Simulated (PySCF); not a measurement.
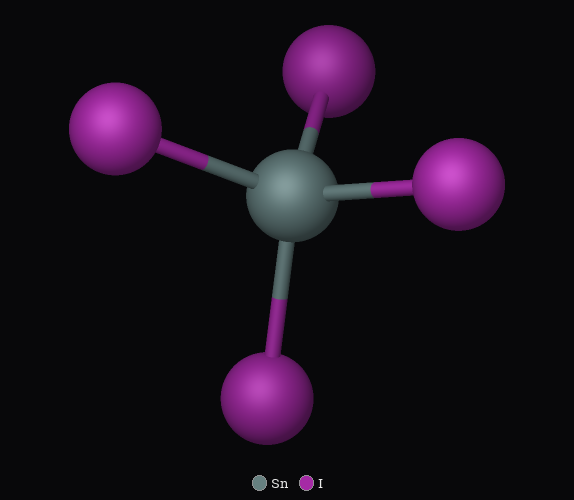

A ball-and-stick model of a molecule.

Computed geometry: PBE0-D3(BJ)/def2-SVP optimisation. No frequency run is at hand to confirm it as a minimum.

Q: Give the formula.

A: SnI4, 5 atoms: 1 tin and 4 iodine.

Q: How many bonds of each kind are drawn?

A: 4 I–Sn.

Run time: the PBE0-D3(BJ)/def2-SVP geometry optimisation behind this (5 atoms in its input) needed 2.7 min on one thread of Intel Xeon at 2.7 GHz, with a peak memory of 0.61 GiB. The host was shared with other jobs, which can slow a run.
